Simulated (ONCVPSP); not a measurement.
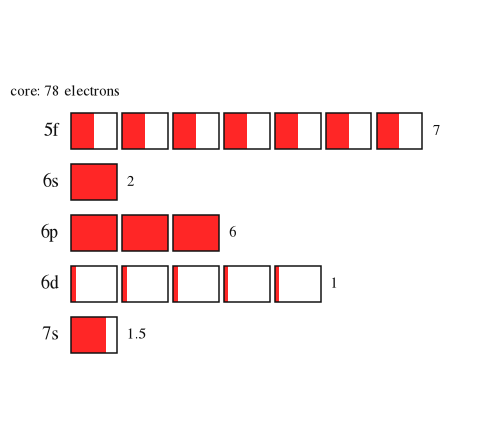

The valence shells of the reference configuration: a box for each of the 2l + 1 orbitals, shaded by the share of the shell that is filled, with the electron count at the right.

**Run report: Cm, pseudopotential generation (part 1 of 2)**

Curium (Cm, Z = 96), core [Xe] 4f14 5d10, reference valence 5f7 6s2 6p6 6d1 7s1.5 (an ion of charge +0.5), valence charge 18. Computed at this level: ONCV potential, PBE, scalar-relativistic, made with ONCVPSP 4.0.1.

**Input**
```
# ATOM AND REFERENCE CONFIGURATION
# atsym  z   nc   nv     iexc    psfile
  Cm 96.00   13    5        4      upf
#
#   n    l    f
    1    0    2.00
    2    0    2.00
    2    1    6.00
    3    0    2.00
    3    1    6.00
    3    2   10.00
    4    0    2.00
    4    1    6.00
    4    2   10.00
    4    3   14.00
    5    0    2.00
    5    1    6.00
    5    2   10.00
    5    3    7.00
    6    0    2.00
    6    1    6.00
    6    2    1.00
    7    0    1.50
#
# PSEUDOPOTENTIAL AND OPTIMIZATION
# lmax
    3
#
#   l,   rc,      ep,       ncon, nbas, qcut
    0    2.60    0.00    3    7    4.10
    1    2.45    0.00    3    7    6.60
    2    4.00    0.00    5   10    4.20
    3    1.15    0.00    5   10    9.50
#
# LOCAL POTENTIAL
# lloc, lpopt,  rc(5),   dvloc0
    4    5    0.95    1.00
#
# VANDERBILT-KLEINMAN-BYLANDER PROJECTORs
# l, nproj, debl
    0    2    0.50
    1    2    1.10
    2    2    2.00
    3    2    2.30
#
# MODEL CORE CHARGE
# icmod, fcfact, rcfact
    3    1.75    1.30
#
# LOG DERIVATIVE ANALYSIS
# epsh1, epsh2, depsh
   -4.00    5.00    0.02
#
# OUTPUT GRID
# rlmax, drl
    6.00    0.01
#
# TEST CONFIGURATIONS
# ncnf
    4
# nvcnf
#   n    l    f
    5
    5    3    7.00
    6    0    2.00
    6    1    6.00
    6    2    1.00
    7    0    2.00
#
    5
    5    3    7.00
    6    0    2.00
    6    1    6.00
    6    2    1.00
    7    0    1.00
#
    5
    5    3    7.00
    6    0    2.00
    6    1    6.00
    6    2    1.00
    7    0    0.00
#
    6
    5    3    7.00
    6    0    2.00
    6    1    6.00
    6    2    0.00
    7    0    2.00
    7    1    1.00
#
```

Command:
```bash
oncvpsp.x < Cm.dat > Cm.out
```

**Output (extracts)**
```
ONCVPSP  (Optimized Norm-Conservinng Vanderbilt PSeudopotential)
scalar-relativistic version 4.0.1

#   n    l    f        energy (Ha)
    1    0    2.00    -4.7402575E+03
    2    0    2.00    -9.0120863E+02
    2    1    6.00    -7.3599912E+02
    3    0    2.00    -2.3083149E+02
    3    1    6.00    -1.8547977E+02
    3    2   10.00    -1.4894502E+02
    4    0    2.00    -6.0467480E+01
    4    1    6.00    -4.5694172E+01
    4    2   10.00    -3.1798803E+01
    4    3   14.00    -1.7396028E+01
    5    0    2.00    -1.3868509E+01
    5    1    6.00    -9.2075512E+00
    5    2   10.00    -4.5606285E+00
    5    3    7.00    -3.6222403E-01
    6    0    2.00    -2.1725188E+00
    6    1    6.00    -1.0663250E+00
    6    2    1.00    -1.7609751E-01
    7    0    1.50    -2.6151552E-01

Reference configufation results
  iterations    28
  all-electron total energy (Ha)   -3.12255495D+04

Begin loop to  construct optimized pseudo wave functions
and semi-local pseudopoentials for all angular momenta

Calculating optimized projector #   1

 for l=   0

    Fraction of norm inside rc  0.991044
    Optimizing pswf for qcut=   4.09 a_B^-1,  ecut=   8.37 Ha
    Residual kinetic energy error=  2.25D-06 Ha

    Energy error per electron        Cutoff
         Ha          eV             Ha
         0.01000     0.27211        3.09
         0.00100     0.02721        4.05
         0.00010     0.00272        4.99
         0.00001     0.00027        5.93

Calculating optimized projector #   2

 for l=   0

    Fraction of norm inside rc  0.179148
    Optimizing pswf for qcut=   4.09 a_B^-1,  ecut=   8.37 Ha
    Residual kinetic energy error=  2.92D-05 Ha

    Energy error per electron        Cutoff
         Ha          eV             Ha
         0.01000     0.27211        2.45
         0.00100     0.02721        3.82
         0.00010     0.00272        7.09
         0.00001     0.00027       16.81

   Wellstate for l =  1  n =  7
     eigenvalue =   0.0337
     asymptotic potential =   0.5337
     half-point radius =  5.0216

Calculating optimized projector #   1

 for l=   1

    Fraction of norm inside rc  0.906035
    Optimizing pswf for qcut=   6.59 a_B^-1,  ecut=  21.74 Ha
    Residual kinetic energy error=  3.88D-08 Ha

    Energy error per electron        Cutoff
         Ha          eV             Ha
         0.01000     0.27211        6.87
         0.00100     0.02721       12.22
         0.00010     0.00272       15.19
         0.00001     0.00027       17.45

Calculating optimized projector #   2

 for l=   1

    Fraction of norm inside rc  0.099933
    Optimizing pswf for qcut=   6.59 a_B^-1,  ecut=  21.74 Ha
    Residual kinetic energy error=  1.91D-08 Ha

    Energy error per electron        Cutoff
         Ha          eV             Ha
         0.01000     0.27211        4.00
         0.00100     0.02721       10.92
         0.00010     0.00272       14.48
         0.00001     0.00027       16.98

   Wellstate for l =  2  n = 10
     eigenvalue =   1.8239
     asymptotic potential =   2.3239
     half-point radius =  7.5209

Calculating optimized projector #   1

 for l=   2

    Fraction of norm inside rc  0.814881
    Optimizing pswf for qcut=   4.20 a_B^-1,  ecut=   8.84 Ha
    Residual kinetic energy error=  6.17D-08 Ha

    Energy error per electron        Cutoff
         Ha          eV             Ha
         0.01000     0.27211        3.82
         0.00100     0.02721        5.20
         0.00010     0.00272        6.33
         0.00001     0.00027        7.18

Calculating optimized projector #   2

 for l=   2

    Fraction of norm inside rc  0.179740
    Optimizing pswf for qcut=   4.20 a_B^-1,  ecut=   8.84 Ha
    Residual kinetic energy error=  5.39D-06 Ha

    Energy error per electron        Cutoff
         Ha          eV             Ha
         0.01000     0.27211        5.14
         0.00100     0.02721        6.51
         0.00010     0.00272        7.54
         0.00001     0.00027        9.20

   Wellstate for l =  3  n =  7
     eigenvalue =   1.9378
     asymptotic potential =   2.4378
     half-point radius =  3.8378

Calculating optimized projector #   1

 for l=   3

    Fraction of norm inside rc  0.529559
    Optimizing pswf for qcut=   9.51 a_B^-1,  ecut=  45.18 Ha
    Residual kinetic energy error=  2.63D-02 Ha

    Energy error per electron        Cutoff
         Ha          eV             Ha
         0.01000     0.27211       67.04
         0.00100     0.02721      279.09
         0.00010     0.00272      322.03
         0.00001     0.00027      348.14

Calculating optimized projector #   2

 for l=   3

    Fraction of norm inside rc  0.055188
    Optimizing pswf for qcut=   9.51 a_B^-1,  ecut=  45.18 Ha
    Residual kinetic energy error=  7.52D-03 Ha

    Energy error per electron        Cutoff
         Ha          eV             Ha
         0.01000     0.27211       43.64
         0.00100     0.02721       58.96
         0.00010     0.00272      178.16
         0.00001     0.00027      373.19

Construct Vanderbilt / Kleinmman-Bylander projectors

B matrix Hermiticity error, ll=   0
   1   2    2.2317E-04

  Orthonormal projector coefficients  1.9668E+01  1.3406E+00

B matrix Hermiticity error, ll=   1
   1   2    1.1193E-04

  Orthonormal projector coefficients  1.3041E+01  8.1189E-01

B matrix Hermiticity error, ll=   2
   1   2   -7.6142E-05

  Orthonormal projector coefficients  1.4087E+01  1.4134E+00

B matrix Hermiticity error, ll=   3
   1   2   -4.1045E-04

  Orthonormal projector coefficients  1.2748E+02 -2.9013E+01

Model core correction analysis
  based on d2Exc/dn_idn_j

d2excae - all-electron derivatives

   -1.576220D-02   -1.538415D-02   -1.149148D-02   -4.294616D-03
   -2.199922D-03
   -1.538398D-02   -2.235339D-02   -1.768033D-02   -4.861845D-03
   -1.522969D-03
   -1.149129D-02   -1.768027D-02   -1.990823D-02   -1.004351D-02
   -3.650444D-03
   -4.294409D-03   -4.861666D-03   -1.004324D-02   -1.818095D-02
   -1.888087D-02
   -2.199427D-03   -1.522605D-03   -3.649079D-03   -1.887889D-02
   -2.681559D-02

d2excps - pseudofunction derivatives with no core correction

   -2.959766D-02   -2.597441D-02   -1.608494D-02   -4.847586D-03
   -2.943956D-03
   -2.597277D-02   -3.443797D-02   -1.696129D-02   -4.655004D-03
   -3.101520D-03
   -1.608492D-02   -1.696128D-02   -2.064005D-02   -1.028730D-02
   -3.682125D-03
   -4.847380D-03   -4.654820D-03   -1.028701D-02   -1.852936D-02
   -1.904326D-02
   -2.943504D-03   -3.101228D-03   -3.680746D-03   -1.904132D-02
   -2.698769D-02

rms 2nd derivative error    4.950220E-03

rmatch, rhocmatch    1.0514    9.9173

Teter function model core charge with specified parameters

d2excps - pseudofunction derivatives with core correction

   -2.452379D-02   -2.219300D-02   -1.478316D-02   -4.742331D-03
   -2.641755D-03
   -2.219307D-02   -2.336464D-02   -1.574121D-02   -4.571991D-03
   -1.925539D-03
   -1.478301D-02   -1.574104D-02   -2.013268D-02   -1.025919D-02
   -3.599660D-03
   -4.742113D-03   -4.571795D-03   -1.025890D-02   -1.853562D-02
   -1.903755D-02
   -2.641274D-03   -1.925196D-03   -3.598283D-03   -1.903560D-02
   -2.685554D-02

rms 2nd derivative error    2.837691E-03

Pseudoatom total energy  -97.067429

Diagnostic tests using Vanderbilt-Kleinman-Bylander pseudopotentials
  1 or more projectors used as specified by nproj input data

   l    rcore       rmatch      e in        delta e   norm test  slope test

   0   2.6101681   2.6894184  -2.1725188   0.0000036   1.0002090   1.0001932
   0   2.6101681   2.6894184  -0.2615155   0.0000093   1.0000479   0.9999079

   1   2.4586045   2.5332530  -1.0663250  -0.0000013   1.0001125   1.0001140
   1   2.4586045   2.5332530   0.0336750   0.0000118   1.0002025   1.0002025

   2   4.0153470   4.1372616  -0.1760975  -0.0000002   1.0000252   1.0000272
   2   4.0153470   4.1372616   1.8239025   0.0000093   1.0000185   1.0000185

   3   1.1501252   1.1850455  -0.3622240   0.0000375   1.0002540   1.0001544
   3   1.1501252   1.1850455   1.9377760  -0.0000394   1.0005545   1.0005545

 Testing for bound ghosts
   n   l    E NL Schr. Eq   E Basis Diag.   E Cutoff

       0                      -11.689867     28.21  WARNING - GHOST(-)
   1   0       -2.172515       -2.172425     28.21
   2   0       -0.261506       -0.257044     28.21

       1                       -6.252718     37.06  WARNING - GHOST(-)
   2   1       -1.066326       -1.066309     37.06

   3   2       -0.176098       -0.176064     34.41

   4   3       -0.362187       -0.350392    461.28

 Testing for highly-localized positive-energy ghosts
       l    <radius>/rc     E Basis Diag.   E Cutoff

       2        0.901790        3.546933     34.41  WARNING - GHOST(+)

       3        0.371930       60.325572    461.28  WARNING - GHOST(+)

       3        0.907634      120.725716    461.28  WARNING - GHOST(+)

       3        0.976391      188.245030    461.28  WARNING - GHOST(+)

       3        0.547266      310.169086    461.28  WARNING - GHOST(+)

Test configuration 0

   n   l     f        eae           eps        diff
   1   0  2.0000-4740.25746108
   2   0  2.0000 -901.20862555
   2   1  6.0000 -735.99911591
   3   0  2.0000 -230.83149306
   3   1  6.0000 -185.47977138
   3   2 10.0000 -148.94501760
   4   0  2.0000  -60.46748003
   4   1  6.0000  -45.69417151
   4   2 10.0000  -31.79880264
   4   3 14.0000  -17.39602813
   5   0  2.0000  -13.86850856
   5   1  6.0000   -9.20755120
   5   2 10.0000   -4.56062849
   5   3  7.0000   -0.36222403   -0.36218651    3.75D-05
   6   0  2.0000   -2.17251879   -2.17251518    3.62D-06
   6   1  6.0000   -1.06632496   -1.06632624   -1.28D-06
   6   2  1.0000   -0.17609751   -0.17609771   -2.02D-07
   7   0  1.5000   -0.26151552   -0.26150618    9.34D-06

    Total energies and differences
      AE_ref= -3.12255495D+04  AE_tst= -3.12255495D+04  dif=  0.00D+00
      PS_ref= -9.70674288D+01  PS_tst= -9.70674288D+01  dif=  1.35D-12
      PSP excitation error= -1.35D-12

Test configuration 1

   n   l     f        eae           eps        diff
   1   0  2.0000-4740.14456048
   2   0  2.0000 -901.09617575
   2   1  6.0000 -735.88666350
   3   0  2.0000 -230.71916130
   3   1  6.0000 -185.36743884
   3   2 10.0000 -148.83270103
   4   0  2.0000  -60.35510509
   4   1  6.0000  -45.58179679
   4   2 10.0000  -31.68643659
   4   3 14.0000  -17.28367390
   5   0  2.0000  -13.75614870
   5   1  6.0000   -9.09517914
   5   2 10.0000   -4.44826456
   5   3  7.0000   -0.24988151   -0.24944809    4.33D-04
   6   0  2.0000   -2.05989006   -2.05939939    4.91D-04
   6   1  6.0000   -0.95364642   -0.95372262   -7.62D-05
   6   2  1.0000   -0.07374954   -0.07382929   -7.98D-05
   7   0  2.0000   -0.16635620   -0.16631250    4.37D-05

    Total energies and differences
      AE_ref= -3.12255495D+04  AE_tst= -3.12256561D+04  dif= -1.07D-01
      PS_ref= -9.70674288D+01  PS_tst= -9.71740673D+01  dif= -1.07D-01
      PSP excitation error=  5.19D-05

Test configuration 2

   n   l     f        eae           eps        diff
   1   0  2.0000-4740.38169311
   2   0  2.0000 -901.33230017
   2   1  6.0000 -736.12279464
   3   0  2.0000 -230.95495246
   3   1  6.0000 -185.60323064
   3   2 10.0000 -149.06846491
   4   0  2.0000  -60.59098764
   4   1  6.0000  -45.81767896
   4   2 10.0000  -31.92229946
   4   3 14.0000  -17.51950372
   5   0  2.0000  -13.99198447
   5   1  6.0000   -9.33104959
   5   2 10.0000   -4.68413929
   5   3  7.0000   -0.48560175   -0.48604958   -4.48D-04
   6   0  2.0000   -2.29636862   -2.29691951   -5.51D-04
   6   1  6.0000   -1.18986085   -1.18977680    8.41D-05
   6   2  1.0000   -0.28776700   -0.28764826    1.19D-04
   7   0  1.0000   -0.36333840   -0.36339427   -5.59D-05

    Total energies and differences
      AE_ref= -3.12255495D+04  AE_tst= -3.12253936D+04  dif=  1.56D-01
      PS_ref= -9.70674288D+01  PS_tst= -9.69114540D+01  dif=  1.56D-01
      PSP excitation error= -1.00D-04

Test configuration 3

   n   l     f        eae           eps        diff
   1   0  2.0000-4740.65808961
   2   0  2.0000 -901.60723908
   2   1  6.0000 -736.39774501
   3   0  2.0000 -231.22917734
   3   1  6.0000 -185.87745222
   3   2 10.0000 -149.34267322
   4   0  2.0000  -60.86531688
   4   1  6.0000  -46.09200579
   4   2 10.0000  -32.19659781
   4   3 14.0000  -17.79373307
   5   0  2.0000  -14.26617465
   5   1  6.0000   -9.60530148
   5   2 10.0000   -4.95844782
   5   3  7.0000   -0.75912381   -0.76097127   -1.85D-03
   6   0  2.0000   -2.57127841   -2.57335891   -2.08D-03
   6   1  6.0000   -1.46269050   -1.46248064    2.10D-04
   6   2  1.0000   -0.53375787   -0.53327011    4.88D-04

    Total energies and differences
      AE_ref= -3.12255495D+04  AE_tst= -3.12249220D+04  dif=  6.27D-01
      PS_ref= -9.70674288D+01  PS_tst= -9.64394439D+01  dif=  6.28D-01
      PSP excitation error= -5.46D-04

Test configuration 4

   n   l     f        eae           eps        diff
   1   0  2.0000-4740.23977651
   2   0  2.0000 -901.19275256
   2   1  6.0000 -735.98323989
   3   0  2.0000 -230.81471995
   3   1  6.0000 -185.46297833
   3   2 10.0000 -148.92844046
   4   0  2.0000  -60.45066065
   4   1  6.0000  -45.67738833
   4   2 10.0000  -31.78207121
   4   3 14.0000  -17.37919082
   5   0  2.0000  -13.85196056
   5   1  6.0000   -9.19128901
   5   2 10.0000   -4.54519861
   5   3  7.0000   -0.34667072   -0.34438000    2.29D-03
   6   0  2.0000   -2.15944197   -2.15540595    4.04D-03
   6   1  6.0000   -1.04846594   -1.04826156    2.04D-04
   7   0  2.0000   -0.21607624   -0.21581675    2.59D-04
   7   1  1.0000   -0.07151503   -0.07158198   -6.70D-05

    Total energies and differences
      AE_ref= -3.12255495D+04  AE_tst= -3.12256064D+04  dif= -5.70D-02
      PS_ref= -9.70674288D+01  PS_tst= -9.71244154D+01  dif= -5.70D-02
      PSP excitation error=  1.20D-05
```

(Continued in part 2.) Outcome of the run: generated, with a ghost state.

Run time: the ONCVPSP run behind this needed 7.6 s (wall time) on one thread (processor not recorded).
